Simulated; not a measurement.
Pt: single-point calculation

System: Pt (2 atoms in the cell).
Method: DFT, PBE, all-electron PAW with datasets made for the crystal, scalar-relativistic.

It belongs to a series of runs on one base structure; here: volume scaled by 0.45, crystal datasets.

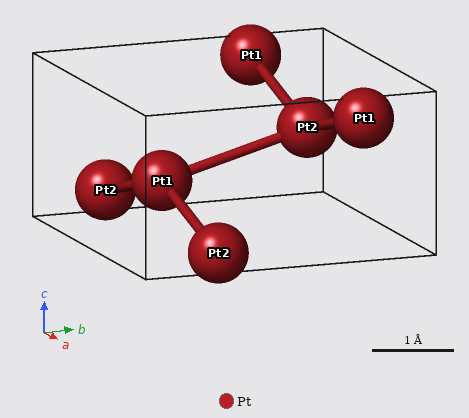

The input geometry (ball-and-stick view of the cell 2 times as large as that of the calculation, set on its symmetry axes, seen slightly off an axis; atoms are numbered from 1 in the order of the input). Near neighbours in the crystal (not all of them lie inside the picture): Pt has 6 Pt at 2.00 to 2.07 Å.

Input:
```yaml
crystal:
  lattice:
    - [-1.9292951043, 1.9292951043, 1.0373238553]
    - [1.9292951043, -1.9292951043, 1.0373238553]
    - [1.9292951043, 1.9292951043, -1.0373238553]
  atoms:
    - { symbol: Pt, position: [-0.375, -0.125, -0.25] }
    - { symbol: Pt, position: [0.375, 0.125, 0.25] }
kpoints:
  mp_grid: { grid: [16, 16, 16] }
scf:
  occupations: { method: fermi_dirac, width: 0.05 }
hamiltonian:
  xc: pbe
  pseudopotentials: { kind: all_electron, datasets: crystal }
output:
  forces: true
  stress: true
  eigenvalues: true
```

Launch command:
```bash
dft run input.yaml --threads 1 --pin off --max-ram 2048MiB --backend cpu --events-out ev --progress --plain --runs-dir out
```

Output:
```
hamiltonian.pseudopotentials.datasets: crystal makes datasets for this crystal and solves the spheres of its atoms anew in each pass: cutoff 580.0 eV, the density's 2320.0 eV; recipe 44becc07a35f.33, for an error of 0.50 meV an atom under PBE, 1.0 meV for the cell; an energy difference from a run of another recipe may be off by several times the error for the cell, under r2SCAN by more, where some 0.1 meV an atom stays at smaller errors; Pt in spheres of 0.995 Å, 18 of its electrons in bands, 14 on its site; only band paths and densities of states list, in semicore columns, the levels of the semicore shells that are solved separately: 4f of Pt
Engine: dft, x86_64-unknown-linux-gnu
Pseudopotentials: kind: all_electron
Pseudopotential: Pt, paw, valence charge 32, recommended cutoff 580 eV (normal), crystal/all_electron/pbe/scalar/gaussian/Pt, Koelling and Harmon's equation, gaussian nucleus
Functional definition: PBE
  parameter kappa = 0.804
  parameter beta = 0.06672455060314922
  exchange = pbe_x(kappa = kappa, mu = beta*pi^2/3)
  correlation = pbe_c(beta = beta)
Error: memory limit exceeded: the `scf loop` phase needs 3.06 GiB against the run's memory maximum of 2.00 GiB; largest carriers: site augmentations 2.60 GiB, unmodelled-tail allowance 0.28 GiB, ion tables 0.08 GiB, wavefunctions 0.06 GiB, density mixer 0.02 GiB; this run sums exchange and correlation above basis.xc_grid: 1 (its plan line states the level, which a resume's fixed deck keeps): xc box scratch, where this phase holds it, is freed by typing basis.xc_grid: 1 where that is served, the dense box, on which forces and the stress change with where the atoms sit on the grid; above 1 it holds sets of fields, each of the dense FFT grid's size, one where xc_sum_sets_ram_shed is told, and more where that grid is small for the threads, which a lower --threads can ease, or where more sets divide its points along the first axis more evenly among the threads; basis.xc_grid: 2 can take less where it holds more than four sets; beside a kernel that the sum folds it holds no such fields, which stand under nonlocal-correlation fold; on files that bring a core charge a lower level frees more under converged xc re-evaluation or converged xc re-evaluation excess, where this phase holds it, and far more under ion tables or, behind the SCF, source scf tables, which hold that charge on the exchange–correlation grid, the cube of the level in points for each point of the dense grid (where the key is left out runs that use forces, runs that use the stress, dielectric runs by a finite field, finite-displacement phonons, runs of phonons.displacement_patterns under a GGA or a meta-GGA, phonons by method: dfpt, dielectric runs by the response, runs on support functions, runs on PAW files under a meta-GGA or a hybrid on one, runs at kind: all_electron or under a hybrid on a GGA, runs under a text's formulas of a gradient, and runs on PAW files that evaluate rPW86 or Becke's exchange or LYP's correlation can take a finer level, which can go by the root key accuracy; a number is taken as typed; a frozen pass over a finer state takes that state's level too); a lower level also moves a phonon response's frequencies, a U that a linear-response series measures and a field's Born charges, by the response (dielectric, § Limitations, in the input reference) or by a finite field; with basis.ecutrho_ratio left out a phonons.method: dfpt run under a GGA can take a denser grid at level 1, and more memory; under checkpoint.post_process_only, output.atomic_orbital_hamiltonian's pass stands at its saved state's level: that level is lowered only in the run that saves the state, and a lower --threads takes less chiefly on a dense grid that is small for the threads; wavefunction blocks cannot be spilled: a run that solves its atoms' spheres anew in each pass reads every wavefunction block at once
with nothing else changed it takes a maximum of at least 3.06 GiB, with nothing to spare, and 3.37 GiB leaves up to a tenth: --max-ram 3.37GiB where that set the maximum, else more of the term that did, and with no share typed, where 3.37 GiB is over 0.88 of the host's memory or its container's limit, a share of 0.88 or more that holds the maximum too (--max-ram-frac F), where one does; The budget is ten elevenths of this run's memory maximum, which was set by `override`, `--max-ram`. Only more of that lifts it, as far as the next of its terms, where there is one: `probe`, the memory found free on the host or within its container's limit (plus what this process already holds); `hard-limit-fraction`, `--max-ram-frac`'s share of the host's memory or its container's limit, at most the whole. Or run on fewer --threads (every phase holds memory for each worker), or reduce the deck (k-points, bands, cutoff, basis.xc_grid; a resume cannot: its deck is fixed); --dry-run prints the memory plan (there is none under scf.eigensolver.kind: dense, nor of a phonons: deck that is refused for the q-mesh of its integrals; under relax.cell it leaves out what runs after the relaxation; the manual's page Python interface lists what else it leaves out, under The engine at run.memory_plan())
```

What the run reported:

| quantity | value |
| --- | --- |
| outcome | refused by the program |
| space group (tolerance 0.01 Å) | I4₁/amd (141) |
| hardware | 1 thread of Intel Xeon (Granite Rapids), 32 GiB of memory available, shared host |

What went wrong:

The program refused the input: “memory limit exceeded: the `scf loop` phase needs 3.06 GiB against the run's memory maximum of 2.00 GiB; largest carriers: site augmentations 2.60 GiB, unmodelled-tail allowance 0.28 GiB, ion tables 0.08 GiB, wavefunctions 0.06 GiB, density mixer 0.02 GiB …”

The run behind this (2 atoms in its input) lasted 0.45 s of wall time on one thread of Intel Xeon 6975P-C (Granite Rapids). The machine was shared, so the time is rough. The program was a development build.
